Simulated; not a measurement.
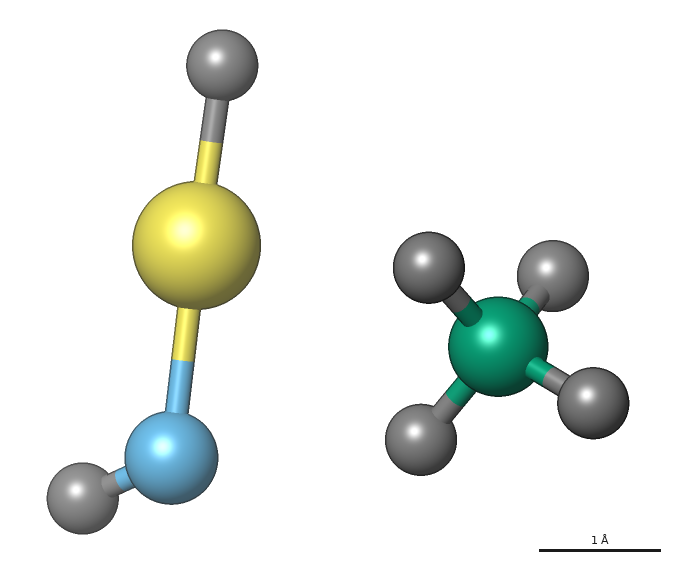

Rendered structure (ball-and-stick style). Colours: zinc yellow, hydrogen grey, oxygen blue, carbon teal.

The geometry was computed by an optimisation with PBE0-D4/def2-TZVP.

Description:

Formula CH6OZn. Judged by distances it falls into 2 fragments: H2OZn, CH4. This geometry has Cs symmetry. Coordination: 1 Zn linear; 1 O bent; 1 C tetrahedral.

Timing: the PBE0-D4/def2-TZVP run behind this (9 atoms in its input) took 3.2 min of wall time on 4 threads (processor not recorded). The program was a development build.
